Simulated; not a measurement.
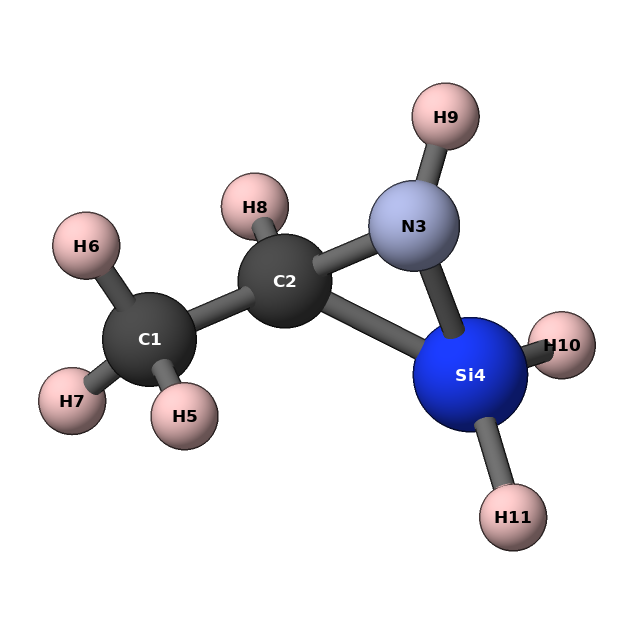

The questions are on Mulliken charges. The computed structure is the end point of a PBE0-D4/def2-TZVP optimisation. Properties computed with RKS PBE-D4/def2-TZVPP.

List the Mulliken charges.

| atom | value (e) |
| --- | --- |
| C1 | −0.20 |
| C2 | −0.04 |
| N3 | −0.32 |
| Si4 | 0.26 |
| H5 | 0.08 |
| H6 | 0.07 |
| H7 | 0.07 |
| H8 | 0.07 |
| H9 | 0.14 |
| H10 | −0.07 |
| H11 | −0.06 |

Mulliken values depend strongly on the basis set and can even reverse the polarity of a bond.

The PBE-D4/def2-TZVPP single point behind this (11 atoms in its input) needed 3.9 s on 2 threads of Arm Neoverse V1. The host was shared, so the time is rough. The program was a development build.
